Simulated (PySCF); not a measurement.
```xyz
5
charge 0, multiplicity 1
Cl   -0.9485    1.6711   -0.5868
Si    0.0056    0.0031    0.1125
Cl   -1.0002   -1.6629   -0.5166
Cl    1.9090   -0.0365   -0.6308
H     0.0514    0.0309    1.5874
```

What structure does this define?

The molecule is Cl3HSi. SMILES: `Cl[SiH](Cl)Cl`. Among its groups: Si–H bond. The point group is C3v. Coordination: 1 Si tetrahedral.

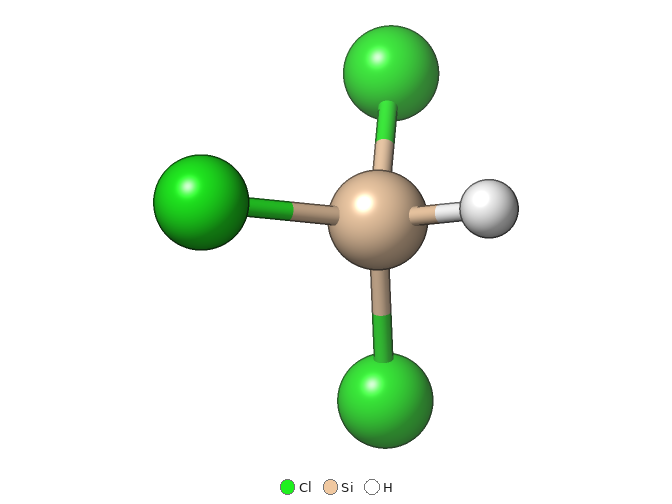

The picture comes from a calculation with PySCF.

Run time: the B3LYP/pcJ-1 indirect spin-spin coupling run behind this (5 atoms in its input) took 16 s (wall time) on one thread (processor not recorded).
